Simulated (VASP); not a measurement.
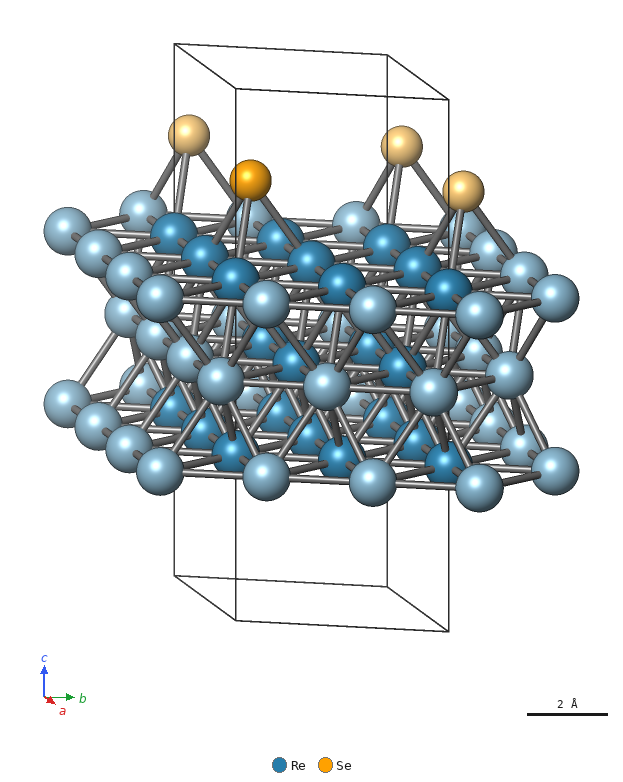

The structure as given in the input (ball-and-stick view of the cell of the calculation, with the vacuum cut short, seen slightly off an axis; neighbours outside the cell are drawn fainter). An atom can appear more than once, as a periodic image. Near neighbours in the periodic cell (some may lie outside the picture): Re has 9 Re at 2.74 to 2.76 Å; Re has 12 Re at 2.74 to 2.76 Å; Re has 9 Re at 2.74 to 2.76 Å and 1 Se at 2.77 to 2.78 Å; Se has 3 Re at 2.77 to 2.78 Å.

**Re₁₂Se: geometry relaxation (part 1 of 5)**

The run: geometry relaxation of Re₁₂Se (slab, 13 atoms in the cell). Method and program: Kohn-Sham DFT of a periodic cell, PBE, VASP PAW PBE potentials, recommended, no spin polarisation (VASP 6.6.1).

It belongs to a series of runs on one base structure; here: start relaxed.

OSZICAR
```
N       E                     dE             d eps       ncg     rms          rms(c)
DAV:   1     0.136714967828E+04    0.13671E+04   -0.27835E+04   808   0.170E+03
DAV:   2     0.198802558296E+03   -0.11683E+04   -0.11021E+04   978   0.172E+03
DAV:   3    -0.902066520595E+02   -0.28901E+03   -0.27437E+03  1072   0.807E+02
DAV:   4    -0.138992096820E+03   -0.48785E+02   -0.45021E+02   888   0.369E+02
DAV:   5    -0.151659192167E+03   -0.12667E+02   -0.12017E+02  1056   0.799E+01    0.891E+01
RMM:   6    -0.144980669054E+03    0.66785E+01   -0.17646E+01   660   0.506E+01    0.354E+01
RMM:   7    -0.143764605963E+03    0.12161E+01   -0.22861E+01   770   0.414E+01    0.607E+00
RMM:   8    -0.144458288198E+03   -0.69368E+00   -0.82057E+00   818   0.183E+01    0.378E+00
RMM:   9    -0.144424536961E+03    0.33751E-01   -0.39579E+00   885   0.106E+01    0.201E+00
RMM:  10    -0.144655372543E+03   -0.23084E+00   -0.29789E+00   919   0.624E+00    0.280E+00
RMM:  11    -0.144814897756E+03   -0.15953E+00   -0.18342E+00   966   0.396E+00    0.125E+00
RMM:  12    -0.144923719889E+03   -0.10882E+00   -0.11462E+00   971   0.264E+00    0.411E-01
RMM:  13    -0.144998070199E+03   -0.74350E-01   -0.73978E-01  1003   0.184E+00    0.191E-01
RMM:  14    -0.145055309252E+03   -0.57239E-01   -0.56887E-01   978   0.136E+00    0.181E-01
RMM:  15    -0.145093471218E+03   -0.38162E-01   -0.37776E-01   984   0.109E+00    0.123E-01
RMM:  16    -0.145123336585E+03   -0.29865E-01   -0.29482E-01   965   0.852E-01    0.700E-02
RMM:  17    -0.145145233964E+03   -0.21897E-01   -0.21279E-01  1001   0.693E-01    0.561E-02
RMM:  18    -0.145162193148E+03   -0.16959E-01   -0.16467E-01   931   0.609E-01    0.299E-02
RMM:  19    -0.145175366738E+03   -0.13174E-01   -0.12776E-01   970   0.469E-01    0.324E-02
RMM:  20    -0.145185541331E+03   -0.10175E-01   -0.99413E-02   975   0.390E-01    0.254E-02
RMM:  21    -0.145193574701E+03   -0.80334E-02   -0.78620E-02   856   0.321E-01    0.308E-02
RMM:  22    -0.145200016720E+03   -0.64420E-02   -0.63165E-02   761   0.281E-01    0.527E-02
RMM:  23    -0.145205158679E+03   -0.51420E-02   -0.50278E-02   772   0.251E-01    0.517E-02
RMM:  24    -0.145209398553E+03   -0.42399E-02   -0.41652E-02   738   0.225E-01    0.621E-02
RMM:  25    -0.145212797439E+03   -0.33989E-02   -0.33439E-02   731   0.200E-01    0.614E-02
RMM:  26    -0.145215696801E+03   -0.28994E-02   -0.28442E-02   785   0.174E-01    0.712E-02
RMM:  27    -0.145218040126E+03   -0.23433E-02   -0.22939E-02   718   0.147E-01    0.770E-02
RMM:  28    -0.145220062302E+03   -0.20222E-02   -0.20012E-02   644   0.142E-01    0.767E-02
RMM:  29    -0.145221713757E+03   -0.16515E-02   -0.16213E-02   712   0.136E-01    0.814E-02
RMM:  30    -0.145223176226E+03   -0.14625E-02   -0.14416E-02   642   0.117E-01    0.832E-02
RMM:  31    -0.145224373724E+03   -0.11975E-02   -0.11691E-02   622   0.110E-01    0.898E-02
RMM:  32    -0.145225453733E+03   -0.10800E-02   -0.10580E-02   656   0.110E-01    0.912E-02
RMM:  33    -0.145226329833E+03   -0.87610E-03   -0.87110E-03   607   0.953E-02    0.910E-02
RMM:  34    -0.145227143235E+03   -0.81340E-03   -0.79467E-03   637   0.956E-02    0.945E-02
RMM:  35    -0.145227818934E+03   -0.67570E-03   -0.66882E-03   580   0.834E-02    0.969E-02
RMM:  36    -0.145228444421E+03   -0.62549E-03   -0.61005E-03   606   0.846E-02    0.983E-02
RMM:  37    -0.145228985484E+03   -0.54106E-03   -0.52641E-03   571   0.747E-02    0.101E-01
RMM:  38    -0.145229470898E+03   -0.48541E-03   -0.47744E-03   572   0.729E-02    0.101E-01
RMM:  39    -0.145229906201E+03   -0.43530E-03   -0.42169E-03   550   0.713E-02    0.104E-01
RMM:  40    -0.145230297213E+03   -0.39101E-03   -0.38100E-03   549   0.711E-02    0.105E-01
RMM:  41    -0.145230649044E+03   -0.35183E-03   -0.34238E-03   533   0.647E-02    0.107E-01
RMM:  42    -0.145230970792E+03   -0.32175E-03   -0.30887E-03   515   0.622E-02    0.109E-01
RMM:  43    -0.145231260815E+03   -0.29002E-03   -0.28072E-03   490   0.577E-02    0.111E-01
RMM:  44    -0.145231521724E+03   -0.26091E-03   -0.25294E-03   493   0.604E-02    0.112E-01
RMM:  45    -0.145231759501E+03   -0.23778E-03   -0.23179E-03   485   0.598E-02    0.113E-01
RMM:  46    -0.145231970225E+03   -0.21072E-03   -0.20857E-03   504   0.612E-02    0.114E-01
RMM:  47    -0.145232165063E+03   -0.19484E-03   -0.19218E-03   494   0.558E-02    0.114E-01
RMM:  48    -0.145232341366E+03   -0.17630E-03   -0.17288E-03   474   0.522E-02    0.116E-01
RMM:  49    -0.145232504363E+03   -0.16300E-03   -0.15964E-03   460   0.499E-02    0.115E-01
RMM:  50    -0.145232652297E+03   -0.14793E-03   -0.14374E-03   474   0.536E-02    0.117E-01
RMM:  51    -0.145232799760E+03   -0.14746E-03   -0.13307E-03   475   0.535E-02    0.119E-01
RMM:  52    -0.145232926665E+03   -0.12690E-03   -0.11977E-03   455   0.484E-02    0.121E-01
RMM:  53    -0.145233052318E+03   -0.12565E-03   -0.11073E-03   468   0.507E-02    0.124E-01
RMM:  54    -0.145233155144E+03   -0.10283E-03   -0.99799E-04   453   0.468E-02    0.124E-01
RMM:  55    -0.145233254961E+03   -0.99818E-04   -0.91913E-04   445   0.473E-02    0.126E-01
RMM:  56    -0.145233341113E+03   -0.86151E-04   -0.83101E-04   458   0.472E-02    0.126E-01
RMM:  57    -0.145233421242E+03   -0.80129E-04   -0.76187E-04   444   0.430E-02    0.128E-01
RMM:  58    -0.145233497630E+03   -0.76388E-04   -0.68990E-04   415   0.421E-02    0.128E-01
RMM:  59    -0.145233557607E+03   -0.59977E-04   -0.62856E-04   440   0.481E-02    0.128E-01
RMM:  60    -0.145233616532E+03   -0.58925E-04   -0.57227E-04   421   0.418E-02    0.129E-01
RMM:  61    -0.145233649585E+03   -0.33053E-04   -0.51608E-04   420   0.475E-02    0.124E-01
RMM:  62    -0.145233700897E+03   -0.51312E-04   -0.47346E-04   417   0.491E-02    0.128E-01
RMM:  63    -0.145233739843E+03   -0.38946E-04   -0.42606E-04   441   0.533E-02    0.124E-01
RMM:  64    -0.145233783906E+03   -0.44062E-04   -0.39266E-04   442   0.518E-02    0.128E-01
RMM:  65    -0.145233843781E+03   -0.59875E-04   -0.55165E-04   435   0.438E-02    0.125E-01
RMM:  66    -0.145233911269E+03   -0.67489E-04   -0.38752E-04   448   0.521E-02    0.146E-01
RMM:  67    -0.145233976357E+03   -0.65088E-04   -0.34555E-04   390   0.463E-02    0.164E-01
RMM:  68    -0.145234063356E+03   -0.86999E-04   -0.30146E-04   460   0.717E-02    0.196E-01
RMM:  69    -0.145234106811E+03   -0.43455E-04   -0.27747E-04   524   0.822E-02    0.195E-01
RMM:  70    -0.145234133293E+03   -0.26482E-04   -0.25070E-04   645   0.781E-02    0.197E-01
RMM:  71    -0.145233881639E+03    0.25165E-03   -0.57244E-04   988   0.250E-01    0.162E-01
RMM:  72    -0.145233940499E+03   -0.58860E-04   -0.29761E-04   904   0.802E-02    0.167E-01
RMM:  73    -0.145233962066E+03   -0.21567E-04   -0.20788E-04   774   0.330E-02    0.165E-01
RMM:  74    -0.145233976972E+03   -0.14906E-04   -0.16915E-04   492   0.383E-02    0.166E-01
RMM:  75    -0.145233994091E+03   -0.17119E-04   -0.13533E-04   450   0.479E-02    0.175E-01
RMM:  76    -0.145233899621E+03    0.94470E-04   -0.36172E-04   889   0.226E-01    0.103E-01
RMM:  77    -0.145233936096E+03   -0.36476E-04   -0.24539E-04   888   0.103E-01    0.950E-02
RMM:  78    -0.145233948920E+03   -0.12823E-04   -0.13750E-04   653   0.367E-02    0.999E-02
RMM:  79    -0.145233977126E+03   -0.28206E-04   -0.12606E-04   603   0.347E-02    0.101E-01
RMM:  80    -0.145234001209E+03   -0.24083E-04   -0.90330E-05   408   0.458E-02    0.104E-01
RMM:  81    -0.145233993181E+03    0.80280E-05   -0.84972E-05   409   0.683E-02    0.113E-01
RMM:  82    -0.145234011692E+03   -0.18511E-04   -0.88025E-05   564   0.843E-02    0.108E-01
RMM:  83    -0.145234031751E+03   -0.20060E-04   -0.76344E-05   507   0.652E-02    0.114E-01
RMM:  84    -0.145234033821E+03   -0.20696E-05   -0.72460E-05   494   0.569E-02    0.107E-01
RMM:  85    -0.145234040600E+03   -0.67790E-05   -0.62261E-05   492   0.511E-02    0.114E-01
RMM:  86    -0.145233863191E+03    0.17741E-03   -0.95507E-05   664   0.983E-02    0.100E-01
RMM:  87    -0.145233846266E+03    0.16925E-04   -0.71482E-05   579   0.825E-02    0.999E-02
RMM:  88    -0.145233832481E+03    0.13785E-04   -0.63427E-05   519   0.532E-02    0.957E-02
RMM:  89    -0.145233851053E+03   -0.18573E-04   -0.46255E-05   378   0.450E-02    0.104E-01
RMM:  90    -0.145233873940E+03   -0.22887E-04   -0.48280E-05   401   0.620E-02    0.100E-01
RMM:  91    -0.145233839754E+03    0.34186E-04   -0.10591E-04   744   0.109E-01    0.123E-01
RMM:  92    -0.145233902580E+03   -0.62826E-04   -0.98154E-05   708   0.901E-02    0.116E-01
RMM:  93    -0.145233936061E+03   -0.33481E-04   -0.59920E-05   576   0.446E-02    0.124E-01
RMM:  94    -0.145233967493E+03   -0.31432E-04   -0.45395E-05   462   0.410E-02    0.140E-01
RMM:  95    -0.145233984756E+03   -0.17263E-04   -0.29991E-05   362   0.591E-02    0.143E-01
RMM:  96    -0.145233836305E+03    0.14845E-03   -0.77233E-05   637   0.852E-02    0.898E-02
RMM:  97    -0.145233895952E+03   -0.59647E-04   -0.46044E-05   589   0.969E-02    0.869E-02
RMM:  98    -0.145233902503E+03   -0.65507E-05   -0.45779E-05   546   0.805E-02    0.958E-02
RMM:  99    -0.145233930774E+03   -0.28271E-04   -0.31442E-05   471   0.521E-02    0.998E-02
RMM: 100    -0.145233979711E+03   -0.48938E-04   -0.35410E-05   422   0.482E-02
   1 F= -.14523398E+03 E0= -.14502558E+03  d E =-.145234E+03
       N       E                     dE             d eps       ncg     rms          rms(c)
DAV:   1    -0.145443244264E+03   -0.20931E+00   -0.57960E+01   840   0.353E+01    0.359E+00
RMM:   2    -0.145643230381E+03   -0.19999E+00   -0.10501E+00   560   0.318E+01    0.352E+00
RMM:   3    -0.145736293636E+03   -0.93063E-01   -0.22566E+00   774   0.836E+00    0.193E+00
RMM:   4    -0.145769341484E+03   -0.33048E-01   -0.54847E-01   822   0.352E+00    0.139E+00
RMM:   5    -0.145765052347E+03    0.42891E-02   -0.15973E-01   863   0.199E+00    0.107E+00
RMM:   6    -0.145771518123E+03   -0.64658E-02   -0.10795E-01   940   0.893E-01    0.657E-01
RMM:   7    -0.145773780058E+03   -0.22619E-02   -0.46188E-02   880   0.870E-01    0.295E-01
RMM:   8    -0.145776272211E+03   -0.24922E-02   -0.30462E-02   917   0.502E-01    0.196E-01
RMM:   9    -0.145777674648E+03   -0.14024E-02   -0.14896E-02   980   0.317E-01    0.134E-01
RMM:  10    -0.145778675144E+03   -0.10005E-02   -0.10658E-02   959   0.217E-01    0.901E-02
RMM:  11    -0.145779190689E+03   -0.51554E-03   -0.53417E-03   946   0.166E-01    0.435E-02
RMM:  12    -0.145779623820E+03   -0.43313E-03   -0.42836E-03   954   0.123E-01    0.236E-02
RMM:  13    -0.145779873351E+03   -0.24953E-03   -0.23734E-03   908   0.999E-02    0.165E-02
RMM:  14    -0.145780085451E+03   -0.21210E-03   -0.20504E-03   868   0.693E-02    0.204E-02
RMM:  15    -0.145780201649E+03   -0.11620E-03   -0.11591E-03   733   0.631E-02    0.165E-02
RMM:  16    -0.145780307640E+03   -0.10599E-03   -0.10443E-03   685   0.589E-02    0.152E-02
RMM:  17    -0.145780371894E+03   -0.64254E-04   -0.63323E-04   642   0.631E-02    0.156E-02
RMM:  18    -0.145780430863E+03   -0.58969E-04   -0.58554E-04   686   0.587E-02    0.122E-02
RMM:  19    -0.145780469429E+03   -0.38566E-04   -0.38040E-04   631   0.562E-02    0.135E-02
RMM:  20    -0.145780504503E+03   -0.35074E-04   -0.34524E-04   607   0.474E-02    0.112E-02
RMM:  21    -0.145780529037E+03   -0.24534E-04   -0.23862E-04   549   0.482E-02    0.135E-02
RMM:  22    -0.145780551337E+03   -0.22300E-04   -0.21650E-04   556   0.475E-02    0.133E-02
RMM:  23    -0.145780567474E+03   -0.16137E-04   -0.15565E-04   508   0.446E-02    0.132E-02
RMM:  24    -0.145780581546E+03   -0.14072E-04   -0.14063E-04   509   0.513E-02    0.158E-02
RMM:  25    -0.145780592069E+03   -0.10522E-04   -0.10394E-04   513   0.542E-02    0.151E-02
RMM:  26    -0.145780602165E+03   -0.10097E-04   -0.10068E-04   528   0.517E-02    0.162E-02
RMM:  27    -0.145780609720E+03   -0.75546E-05   -0.74975E-05   504   0.481E-02    0.156E-02
RMM:  28    -0.145780616945E+03   -0.72248E-05   -0.71625E-05   483   0.491E-02    0.132E-02
RMM:  29    -0.145780622799E+03   -0.58546E-05   -0.58076E-05   525   0.531E-02    0.160E-02
RMM:  30    -0.145780628244E+03   -0.54449E-05   -0.53723E-05   469   0.454E-02    0.123E-02
RMM:  31    -0.145780632598E+03   -0.43536E-05   -0.42890E-05   438   0.448E-02    0.149E-02
RMM:  32    -0.145780636723E+03   -0.41252E-05   -0.40754E-05   426   0.449E-02    0.124E-02
RMM:  33    -0.145780640158E+03   -0.34355E-05   -0.34004E-05   423   0.468E-02    0.140E-02
RMM:  34    -0.145780643460E+03   -0.33012E-05   -0.32496E-05   423   0.460E-02    0.140E-02
RMM:  35    -0.145780646356E+03   -0.28965E-05   -0.28641E-05   428   0.481E-02    0.134E-02
RMM:  36    -0.145780649039E+03   -0.26833E-05   -0.26489E-05   414   0.470E-02    0.147E-02
RMM:  37    -0.145780651469E+03   -0.24297E-05   -0.23943E-05   425   0.490E-02    0.138E-02
RMM:  38    -0.145780653770E+03   -0.23006E-05   -0.22702E-05   406   0.417E-02    0.146E-02
RMM:  39    -0.145780655811E+03   -0.20411E-05   -0.20112E-05   397   0.422E-02    0.130E-02
RMM:  40    -0.145780657761E+03   -0.19496E-05   -0.19343E-05   397   0.442E-02    0.141E-02
RMM:  41    -0.145780659568E+03   -0.18074E-05   -0.17847E-05   409   0.448E-02    0.138E-02
RMM:  42    -0.145780661307E+03   -0.17389E-05   -0.17120E-05   402   0.432E-02    0.136E-02
RMM:  43    -0.145780662935E+03   -0.16282E-05   -0.16072E-05   402   0.429E-02    0.139E-02
RMM:  44    -0.145780664487E+03   -0.15519E-05   -0.15252E-05   380   0.389E-02    0.136E-02
RMM:  45    -0.145780665926E+03   -0.14395E-05   -0.14210E-05   385   0.382E-02    0.140E-02
RMM:  46    -0.145780667306E+03   -0.13797E-05   -0.13605E-05   370   0.388E-02    0.134E-02
RMM:  47    -0.145780668644E+03   -0.13379E-05   -0.13198E-05   392   0.414E-02    0.143E-02
RMM:  48    -0.145780669877E+03   -0.12328E-05   -0.12368E-05   385   0.402E-02    0.132E-02
RMM:  49    -0.145780671089E+03   -0.12122E-05   -0.12391E-05   400   0.425E-02    0.137E-02
RMM:  50    -0.145780672299E+03   -0.12098E-05   -0.11798E-05   387   0.378E-02    0.133E-02
RMM:  51    -0.145780673468E+03   -0.11697E-05   -0.11205E-05   374   0.369E-02    0.144E-02
RMM:  52    -0.145780674609E+03   -0.11409E-05   -0.10964E-05   382   0.391E-02    0.129E-02
RMM:  53    -0.145780675685E+03   -0.10760E-05   -0.10782E-05   378   0.375E-02    0.137E-02
RMM:  54    -0.145780676760E+03   -0.10746E-05   -0.10314E-05   375   0.365E-02    0.119E-02
RMM:  55    -0.145780677807E+03   -0.10466E-05   -0.10220E-05   378   0.376E-02    0.120E-02
RMM:  56    -0.145780678834E+03   -0.10276E-05   -0.97987E-06   374   0.363E-02    0.110E-02
RMM:  57    -0.145780683220E+03   -0.43857E-05   -0.41838E-05   379   0.338E-02    0.104E-02
RMM:  58    -0.145780684409E+03   -0.11891E-05   -0.10753E-05   371   0.309E-02    0.102E-02
RMM:  59    -0.145780685453E+03   -0.10439E-05   -0.10786E-05   359   0.309E-02    0.974E-03
RMM:  60    -0.145780686310E+03   -0.85678E-06   -0.86843E-06   366   0.326E-02
   2 F= -.14578069E+03 E0= -.14558539E+03  d E =-.546707E+00
       N       E                     dE             d eps       ncg     rms          rms(c)
DAV:   1    -0.145617356118E+03    0.16333E+00   -0.63420E+01   834   0.376E+01    0.422E+00
RMM:   2    -0.145776603301E+03   -0.15925E+00   -0.10934E+00   547   0.335E+01    0.349E+00
RMM:   3    -0.145975817720E+03   -0.19921E+00   -0.25438E+00   774   0.872E+00    0.227E+00
RMM:   4    -0.145990333782E+03   -0.14516E-01   -0.64647E-01   800   0.426E+00    0.156E+00
RMM:   5    -0.145983113201E+03    0.72206E-02   -0.17207E-01   832   0.235E+00    0.128E+00
RMM:   6    -0.145990085246E+03   -0.69720E-02   -0.12124E-01   935   0.991E-01    0.797E-01
RMM:   7    -0.145992442893E+03   -0.23576E-02   -0.48714E-02   871   0.101E+00    0.354E-01
RMM:   8    -0.145994507542E+03   -0.20646E-02   -0.28944E-02   885   0.650E-01    0.235E-01
RMM:   9    -0.145996019297E+03   -0.15118E-02   -0.18313E-02   947   0.356E-01    0.137E-01
RMM:  10    -0.145996939748E+03   -0.92045E-03   -0.99231E-03   980   0.238E-01    0.729E-02
RMM:  11    -0.145997426869E+03   -0.48712E-03   -0.50505E-03  1010   0.155E-01    0.574E-02
RMM:  12    -0.145997767155E+03   -0.34029E-03   -0.34464E-03   931   0.104E-01    0.540E-02
RMM:  13    -0.145997943067E+03   -0.17591E-03   -0.18591E-03   877   0.897E-02    0.556E-02
RMM:  14    -0.145998089413E+03   -0.14635E-03   -0.14305E-03   901   0.164E-01    0.449E-02
RMM:  15    -0.145998156828E+03   -0.67415E-04   -0.97037E-04   809   0.859E-02    0.204E-02
RMM:  16    -0.145998214770E+03   -0.57942E-04   -0.60518E-04   671   0.552E-02    0.136E-02
RMM:  17    -0.145998261770E+03   -0.47000E-04   -0.42414E-04   667   0.534E-02    0.156E-02
RMM:  18    -0.145998290535E+03   -0.28765E-04   -0.27935E-04   592   0.609E-02    0.156E-02
RMM:  19    -0.145998312156E+03   -0.21621E-04   -0.20685E-04   619   0.594E-02    0.144E-02
RMM:  20    -0.145998329296E+03   -0.17140E-04   -0.14380E-04   620   0.523E-02    0.824E-03
RMM:  21    -0.145998341053E+03   -0.11758E-04   -0.10930E-04   568   0.460E-02    0.669E-03
RMM:  22    -0.145998350724E+03   -0.96707E-05   -0.79462E-05   550   0.500E-02    0.573E-03
RMM:  23    -0.145998357860E+03   -0.71358E-05   -0.60187E-05   520   0.509E-02    0.410E-03
RMM:  24    -0.145998362699E+03   -0.48392E-05   -0.46245E-05   505   0.479E-02    0.362E-03
RMM:  25    -0.145998366604E+03   -0.39049E-05   -0.34664E-05   495   0.516E-02    0.356E-03
RMM:  26    -0.145998369730E+03   -0.31261E-05   -0.29336E-05   495   0.518E-02    0.300E-03
```

The PBE relaxation behind this (13 atoms in its input) took 40 min (wall time) on one MPI rank of AMD EPYC 9R45 (Zen 5). Launch command: `mpirun -np 1 vasp_std > vasp.out`. The host was shared with other jobs.
